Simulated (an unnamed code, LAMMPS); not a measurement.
# Liquid 68TiO2-32SiO2 (mol %) at 3000 K (93 atoms): cost and accuracy of settings, part 3 of 3

Aim: see how far forces, energy, pressure and gap of liquid 68TiO2-32SiO2 (mol %) at 3000 K (93 atoms) move when the settings change, and what each change costs. A setting counts as converged where the r.m.s. difference of forces stays under 1 % of the r.m.s. force.

unnamed code; Kohn-Sham DFT, PBE, PAW (set soft_2), plane waves.

The cell: 21 Ti, 10 Si and 62 O. The network of bonds at the start is that of the classical potential that made the cell. The main run has no spin polarisation. Only the Γ point is sampled in the main run, in a cell whose shortest periodic width is 11 Å.

So far. Step 6 (Functional PBEsol): Forces differ from the reference by 84 meV/Å r.m.s., 2.8 % of their size; the pressure by -4.1 GPa and the gap by +0.024 eV. Step 7 (K-mesh 2×2×2): Forces differ from the reference by 9.6 meV/Å r.m.s., 0.32 % of their size, within a tolerance of 1 %; the energy by -0.25 meV/atom and the gap by -0.016 eV. It took 3.9 min and 16 cycles; the reference's time can't be set against it, since the two runs asked for unlike analyses.

**9. What the reference run shows**

The comparisons rest on this run, so its electronic structure is set out here.

Neighbours are counted within 2.64 Å (O-Ti), 2.16 Å (O-Si).

Length of the force by element and coordination:

| element | coordination | atoms | mean length of the force (eV/Å) | spread | least | most |
| --- | --- | --- | --- | --- | --- | --- |
| O | all | 62 | 3.29 | 2.95 | 0.602 | 13.6 |
| O | 2 | 51 | 3.49 | 3.18 | 0.602 | 13.6 |
| O | 3 | 11 | 2.36 | 0.910 | 0.694 | 3.69 |
| Si | all | 10 | 8.11 | 3.64 | 3.52 | 15.8 |
| Ti | all | 21 | 4.26 | 2.02 | 0.799 | 8.47 |
| Ti | 4 | 10 | 4.72 | 2.30 | 1.22 | 8.47 |
| Ti | 5 | 11 | 3.85 | 1.62 | 0.799 | 6.32 |

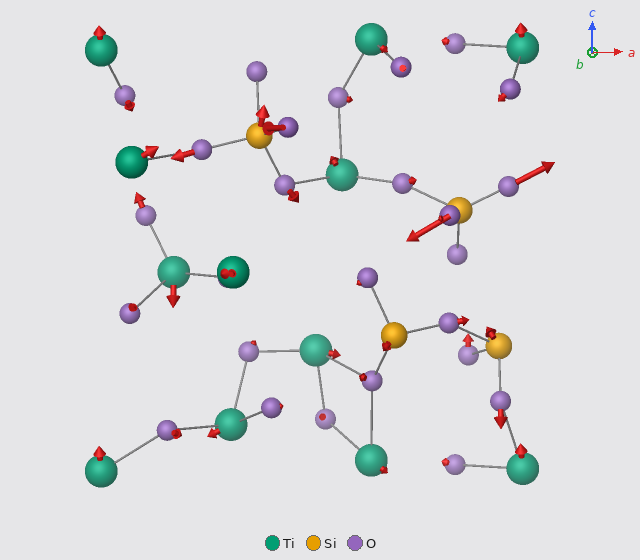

Forces as arrows; the longest in the cell is 15.8 eV/Å. Drawn is a slice 4 Å thick, seen along the normal of the ac plane.

Intrinsic-atomic-orbital charges by element and coordination:

| element | coordination | atoms | mean charge (e) | spread | least | most |
| --- | --- | --- | --- | --- | --- | --- |
| O | all | 62 | -0.727 | 0.114 | -0.904 | -0.416 |
| O | 2 | 51 | -0.727 | 0.119 | -0.904 | -0.416 |
| O | 3 | 11 | -0.724 | 0.0831 | -0.831 | -0.543 |
| Si | all | 10 | 1.67 | 0.0354 | 1.63 | 1.76 |
| Ti | all | 21 | 1.35 | 0.047 | 1.26 | 1.42 |
| Ti | 4 | 10 | 1.34 | 0.0426 | 1.26 | 1.41 |
| Ti | 5 | 11 | 1.36 | 0.0482 | 1.28 | 1.42 |

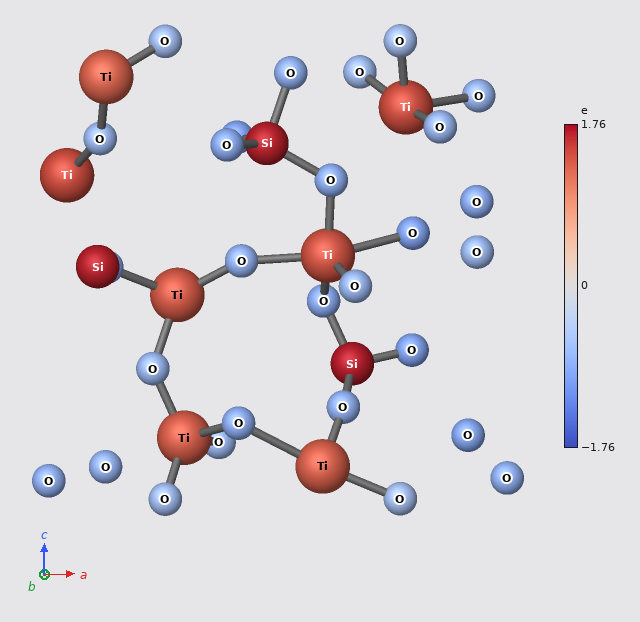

Atoms coloured by intrinsic-atomic-orbital charge. Drawn is a slice 4 Å thick, seen along the normal of the ac plane. Bonds to atoms that aren't drawn are left out.

States in the cell by windows of 1 eV, zero at the Fermi level; the larger projections on atomic orbitals stand beside the total:

| from (eV) | to (eV) | total | O p | Ti d |
| --- | --- | --- | --- | --- |
| -10 | -9 | 0.0 | 0.0 | 0.0 |
| -9 | -8 | 7.4 | 4.9 | 0.2 |
| -8 | -7 | 5.9 | 4.0 | 0.5 |
| -7 | -6 | 22.0 | 15.7 | 2.5 |
| -6 | -5 | 52.0 | 38.1 | 8.2 |
| -5 | -4 | 72.2 | 55.2 | 12.4 |
| -4 | -3 | 70.2 | 57.7 | 8.9 |
| -3 | -2 | 65.0 | 56.3 | 6.1 |
| -2 | -1 | 57.6 | 52.0 | 3.7 |
| -1 | 0 | 16.6 | 15.1 | 1.0 |
| 0 | 1 | 8.2 | 1.6 | 6.3 |
| 1 | 2 | 36.3 | 4.7 | 29.8 |
| 2 | 3 | 50.7 | 7.8 | 38.9 |
| 3 | 4 | 50.4 | 9.9 | 35.4 |

With fixed occupations the program's Fermi level is the highest filled level.

Between -26 and -10 eV lie 126 more states.

The stored curve holds about 496 of the 664 electrons; the rest, give or take the few that broadening carries across the Fermi level, lie in deeper levels below its range.

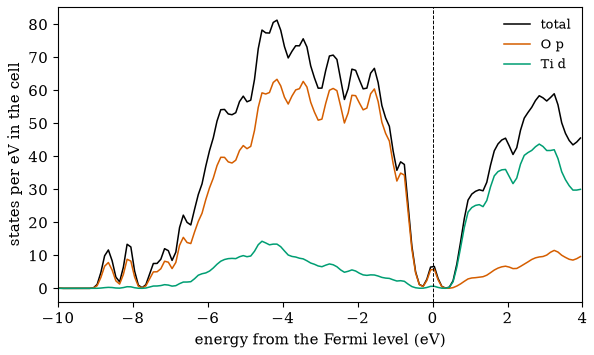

Total and projected density of states, with the broadening of the input.

The levels nearest the highest filled one (over half full), pooled over k-points and spins:

| level less the highest filled one (eV) | occupation |
| --- | --- |
| -0.806 | 2 |
| -0.789 | 2 |
| -0.737 | 2 |
| -0.721 | 2 |
| -0.567 | 2 |
| 0 | 2 |
| 0.718 | 0 |
| 0.858 | 0 |
| 0.934 | 0 |
| 0.974 | 0 |
| 1.07 | 0 |
| 1.13 | 0 |

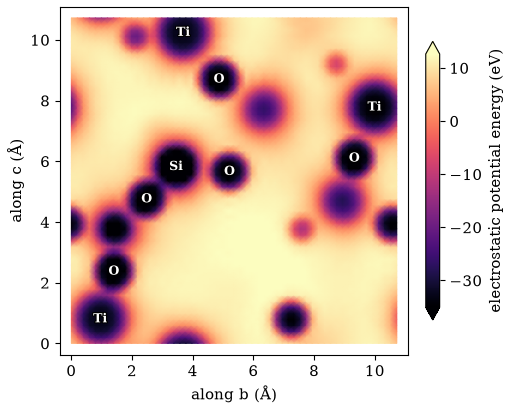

Electrostatic potential energy in the bc plane at fractional x = 0.114, with atoms of Ti and Si and O within 0.2 Å of it. With pseudopotentials it is smooth inside the atoms' cores, unlike the true potential.

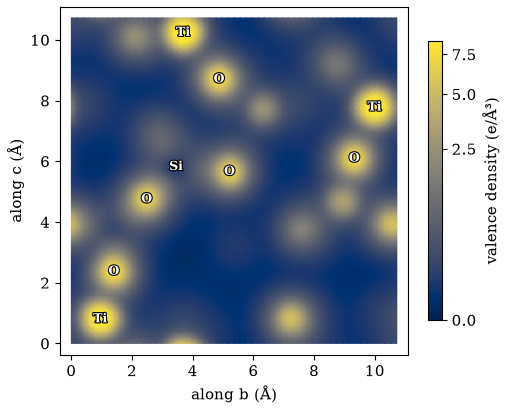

Valence density in the bc plane at fractional x = 0.114, with atoms of Ti and Si and O within 0.2 Å of it. It is the smooth field of the valence electrons, not physical close to the nuclei. The colour scale is stretched toward low values.

Mean intrinsic-atomic-orbital charges: O -0.73, Si +1.67, Ti +1.35 e. The largest share in the top eV of filled states is O p (92 % of the projected weight), and in the lowest eV of empty states Ti d (86 % of the projected weight).

**10. Local order**

Bonds and neighbours are counted at the geometry of the runs.

Density 3.07 g/cm³, 13.26 Å³ an atom.

Pair distribution functions g(r), in bins of 0.2 Å:

| r (Å) | total | O-O | O-Ti | O-Si | Ti-Ti | Ti-Si | Si-Si |
| --- | --- | --- | --- | --- | --- | --- | --- |
| 1.30 | 0.06 | 0.00 | 0.00 | 0.42 | 0.00 | 0.00 | 0.00 |
| 1.50 | 0.66 | 0.00 | 0.15 | 4.26 | 0.00 | 0.00 | 0.00 |
| 1.70 | 1.92 | 0.00 | 3.28 | 6.52 | 0.00 | 0.00 | 0.00 |
| 1.90 | 1.28 | 0.00 | 3.83 | 0.93 | 0.00 | 0.00 | 0.00 |
| 2.10 | 0.66 | 0.06 | 2.10 | 0.00 | 0.00 | 0.00 | 0.00 |
| 2.30 | 0.36 | 0.51 | 0.43 | 0.00 | 0.00 | 0.00 | 0.00 |
| 2.50 | 0.72 | 1.54 | 0.13 | 0.00 | 0.00 | 0.00 | 0.00 |
| 2.70 | 0.98 | 2.06 | 0.10 | 0.23 | 0.00 | 0.00 | 0.00 |
| 2.90 | 1.02 | 1.67 | 0.46 | 0.37 | 0.78 | 0.56 | 2.29 |
| 3.10 | 1.15 | 1.76 | 0.47 | 0.43 | 0.70 | 1.96 | 3.12 |
| 3.30 | 0.96 | 1.08 | 0.60 | 0.72 | 1.44 | 2.35 | 0.92 |
| 3.50 | 0.95 | 0.75 | 1.00 | 0.91 | 1.99 | 1.72 | 0.00 |
| 3.70 | 0.92 | 0.69 | 0.85 | 1.11 | 2.27 | 1.19 | 2.14 |
| 3.90 | 1.20 | 0.77 | 1.61 | 1.88 | 1.62 | 0.46 | 0.00 |
| 4.10 | 1.01 | 0.58 | 1.32 | 1.81 | 0.90 | 1.12 | 0.00 |
| 4.30 | 1.05 | 0.81 | 1.32 | 1.37 | 0.73 | 1.00 | 0.55 |
| 4.50 | 1.11 | 0.84 | 1.47 | 1.28 | 0.32 | 1.83 | 0.99 |
| 4.70 | 0.94 | 0.86 | 1.07 | 0.90 | 1.01 | 0.95 | 0.46 |
| 4.90 | 1.11 | 1.33 | 0.99 | 0.73 | 0.74 | 1.57 | 0.00 |
| 5.10 | 0.99 | 1.12 | 0.82 | 0.73 | 1.11 | 1.27 | 1.90 |
| 5.30 | 1.15 | 1.43 | 0.90 | 0.79 | 1.18 | 1.33 | 1.06 |

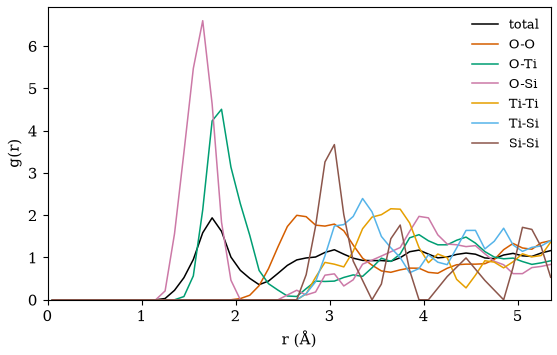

Pair distribution functions, lightly smoothed.

Bonds by pair of elements; cutoffs follow the first minimum of g(r), held within bounds set by covalent radii, and pairs that aren't listed don't count as bonded:

| pair A-B | cutoff (Å) | bonds | mean length (Å) | spread (Å) | shortest (Å) | B about A | A about B |
| --- | --- | --- | --- | --- | --- | --- | --- |
| O-Ti | 2.64 | 95 | 1.93 | 0.187 | 1.57 | 1.53 | 4.52 |
| O-Si | 2.16 | 40 | 1.63 | 0.121 | 1.39 | 0.645 | 4 |

How many atoms have how many bonded neighbours:

| element | mean | 2 | 3 | 4 | 5 |
| --- | --- | --- | --- | --- | --- |
| O | 2.18 | 51 | 11 | 0 | 0 |
| Si | 4 | 0 | 0 | 10 | 0 |
| Ti | 4.52 | 0 | 0 | 10 | 11 |

Oxygen atoms by the number of network formers (Si, P, Ge, B, Al, As, Ga) bound to them:

| network formers bound to O | O atoms | per cent |
| --- | --- | --- |
| 0 | 28 | 45.2 |
| 1 | 28 | 45.2 |
| 2 | 6 | 9.7 |

Network units: each former by its oxygen neighbours and how many of them bridge to another former:

| former | O neighbours | bridging O | atoms |
| --- | --- | --- | --- |
| Si | 4 | 0 | 1 |
| Si | 4 | 1 | 6 |
| Si | 4 | 2 | 3 |

Rings of the network by King's shortest-path rule, up to 12 atoms, one path for each pair of neighbours; H, halogens, alkali and alkaline-earth atoms are left out, and the last column divides by all other atoms, bonded or not:

| ring size (atoms) | rings | per network atom |
| --- | --- | --- |
| 4 | 3 | 0.032 |
| 6 | 3 | 0.032 |
| 8 | 16 | 0.172 |
| 10 | 46 | 0.495 |
| 12 | 24 | 0.258 |

For some of the pairs, g(r) has its first main peak near 1.8 Å (O-Ti), 1.6 Å (O-Si), 3.3 Å (Ti-Si) and 3.0 Å (Si-Si). By these cutoffs 82 % of O atoms have 2, all Si atoms have 4 and 52 % of Ti atoms have 5 bonded neighbours. Counting bonds to Si alone, not to Ti, 10 % of the oxygens join two of these atoms and 45 % one; 45 % join none. The commonest Si unit has 4 oxygens, 1 of them shared with other formers (6 of 10 atoms). Rings of 10 atoms are the most common (50 % of those counted); sizes run from 4 to 12, where the search stops.

A closer look about O57, which has 3 bonded neighbours where the commonest count for O is 2: 8 atoms, nearest first, numbered in the order of the input, with positions taken from that point.

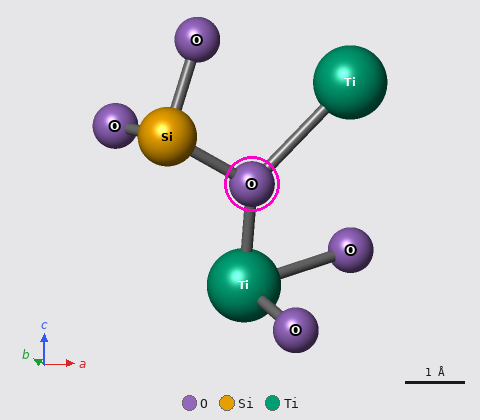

The atoms of the table, within 2.7 Å (arrows a, b, c point along x, y, z); some may hide others; the central atom is ringed.

| atom | x | y | z | distance (Å) | bonds | intrinsic-atomic-orbital charge (e) | Fx | Fy | Fz (eV/Å) |
| --- | --- | --- | --- | --- | --- | --- | --- | --- | --- |
| O57 | 0.00 | 0.00 | 0.00 | 0.00 | 3 | -0.76 | -1.08 | -0.94 | 3.17 |
| Si23 | -1.51 | -0.11 | 0.88 | 1.76 | 4 | 1.65 | 4.26 | -9.07 | 2.19 |
| Ti2 | -0.06 | 0.35 | -1.79 | 1.83 | 5 | 1.37 | 0.44 | 0.43 | -0.52 |
| Ti20 | 1.75 | 0.10 | 1.69 | 2.44 | 5 | 1.41 | -0.19 | 2.33 | 0.55 |
| O86 | -2.13 | 1.17 | 0.92 | 2.59 | 2 | -0.90 | -5.78 | 10.89 | -1.29 |
| O56 | 1.99 | 1.06 | -1.34 | 2.62 | 2 | -0.90 | -1.29 | 0.54 | -0.52 |
| O87 | -0.94 | 0.08 | 2.51 | 2.69 | 2 | -0.73 | 0.96 | -2.57 | 1.15 |
| O65 | 0.48 | -1.24 | -2.38 | 2.73 | 3 | -0.65 | 1.08 | -0.90 | -0.76 |

The column of bonds counts only the pairs O-Ti within 2.64 Å, O-Si within 2.16 Å; other neighbours, such as metal atoms beside each other in a compound, aren't counted, and periodic images can show an atom twice.

**11. Outcome**

```
free energy per atom                             : -1011.9255 eV/atom
pressure                                         : 6.466 GPa
r.m.s. force component                           : 2.974 eV/Å
gap (highest filled to lowest empty level) : 0.7179 eV
wall time of the 5 DFT runs                      : 14 min
```

In words: Tightening the reference moves its forces by 0.088 % with a cutoff of 600 eV and 0.32 % with the k-mesh 2×2×2, within the tolerance. Among the changes of functional, dispersion, potentials or spin set against this reference, functional HSE06 moves the forces most, by 252 meV/Å r.m.s. (8.5 %). The gap changes by +1.31 eV with HSE06.

Between filled and empty levels lie 0.718 eV (at Γ alone); a semilocal functional tends to put such gaps too low. In a disordered cell it changes from sample to sample and from frame to frame. By these cutoffs 82 % of O atoms have 2, all Si atoms have 4 and 52 % of Ti atoms have 5 bonded neighbours.

**Limits.** The force components of 3.0 eV/Å r.m.s. come partly from thermal motion and partly from the difference between the classical potential and DFT. The stress is far from hydrostatic: its diagonal is 5.9, 3.7, 9.8 GPa, compression counted positive. The pressure of 6.5 GPa is that of one thermal frame, in which the classical model's bond lengths enter as well as the volume, without the kinetic term.

Measured cost of this study's runs, whether or not they are used above (Ti21Si10O62, 93 atoms), on shared hosts:

| program | run | level | k-mesh | cutoff | hardware | wall time |
| --- | --- | --- | --- | --- | --- | --- |
| unnamed code | SCF and DOS | PBE | 1×1×1 | 420 eV | 4 threads of Arm Neoverse V2 | 28 s |
| unnamed code | SCF and DOS | HSE06 | 1×1×1 | 420 eV | 4 threads of Arm Neoverse V2 | 8 min |
| unnamed code | SCF and DOS | PBE | 1×1×1 | 600 eV | 4 threads of Arm Neoverse V2 | 42 s |
| unnamed code | SCF and DOS | PBEsol | 1×1×1 | 420 eV | 4 threads of Arm Neoverse V2 | 26 s |
| unnamed code | SCF and DOS | PBE | 2×2×2 | 420 eV | 4 threads of Arm Neoverse V2 | 3.9 min |

[Logs are printed without paths, hosts, clocks, repeated set-up lines and the standing remarks that a program may print on its own settings, such as how far it seeks lower states.]

[Hosts, paths, dates, database ids (printed as entryN), source tags and the programs' standing remarks are cut or masked in the printed files.]
